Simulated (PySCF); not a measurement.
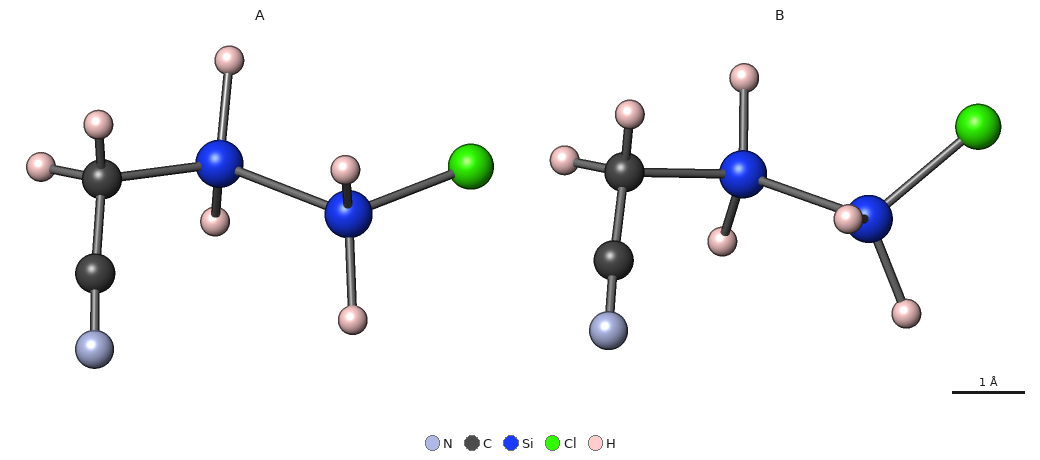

Two geometries of C2H6ClNSi2, drawn at one scale. One is the start of a relaxation, the other its converged end. Style: ball-and-stick. Shown from a free direction.

All numbers below come from PBE0-D3(BJ)/def2-SVP geometry optimisation, gas phase in PySCF. 

**Which of the two is the end point?**

Structure A is the relaxed one. The start comes from GFN2-xTB. Its atoms were then displaced at random by about 0.01 Å. The Cl atom moves most after the best rigid fit: 0.86 Å. By element the largest moves are Cl 0.86 Å, H 0.73 Å, N 0.33 Å, C 0.22 Å, Si 0.17 Å. Near-neighbour distances that change, for instance: Cl–Si 2.021 → 2.079 Å, C–Si 1.973 → 1.917 Å, Si–Si 2.291 → 2.344 Å, H–Si 1.447 → 1.492 Å. Bond angles that change, for instance: Si–Si–H 118.6° → 110.4°, C–Si–H 102.5° → 107.7°, Si–Si–H 114.5° → 109.9°. Among other motions, groups turn about Si–Si by about 40°. After 23 geometry steps the energy has fallen by 0.360 eV.

The PBE0-D3(BJ)/def2-SVP geometry optimisation behind this (12 atoms in its input) took 3 min on one thread of Arm Neoverse V1, with a peak memory of 0.52 GiB. The host was shared, so the time is rough.
